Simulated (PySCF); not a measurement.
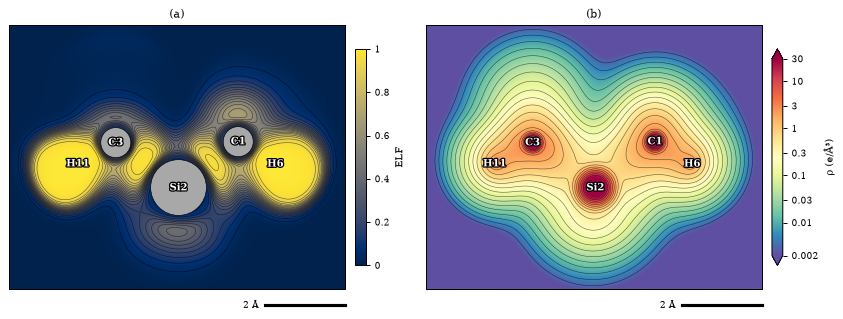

*C2H6ClFSi. (a) ELF; (b) total electron density on the plane of atoms C1, Si2 and C3. Grey discs cover the atomic cores in the ELF map.*

Geometry: GFN2-xTB.

Theory: PySCF 2.14.0, PBE0/pcSseg-1, SCF density, gas phase, non-relativistic.

Input file:

```
{"job": {"kind": "nmr", "xc": "PBE0", "basis": "pcSseg-1"}, "charge": 0, "multiplicity": 1}
C     -1.471856    -0.447963     0.335455
Si    -0.205051     0.608939    -0.587121
C      1.540560     0.110323     0.088196
F      1.618883     0.328931     1.435065
Cl     1.825494    -1.626994    -0.207341
H     -2.486672    -0.174757     0.061980
H     -1.339354    -1.504279     0.114122
H     -1.371893    -0.322854     1.411285
H     -0.339772     2.038474    -0.293657
H     -0.149459     0.350413    -2.025744
H      2.384545     0.642439    -0.358202
```

Launched as:

```sh
OMP_NUM_THREADS=1 python probes_run.py task.json out
```

Q: Describe what can be read from this map.

A:
- The section cuts through C, Si and H sites.
- C–Si (1.89 Å): ρ is about 0.93 e/Å³ halfway; the ELF peaks at about 0.95 between the atoms; a covalent bond.
- C–H (1.09 Å): the density is about 1.9 e/Å³ at the midpoint; the ELF climbs to about 1 towards the hydrogen, as it does in any bond to H; a covalent bond by its length.
- C–Si (1.94 Å): ρ at the midpoint is about 0.91 e/Å³; the ELF peaks at about 1 between the atoms, as expected for localised, covalent bonding.

Run time: the PBE0/pcSseg-1 NMR shielding run behind this (11 atoms in its input) took 16 s of wall time on one thread of Arm Neoverse V1, with a peak memory of 0.61 GiB. The host was shared with other jobs.
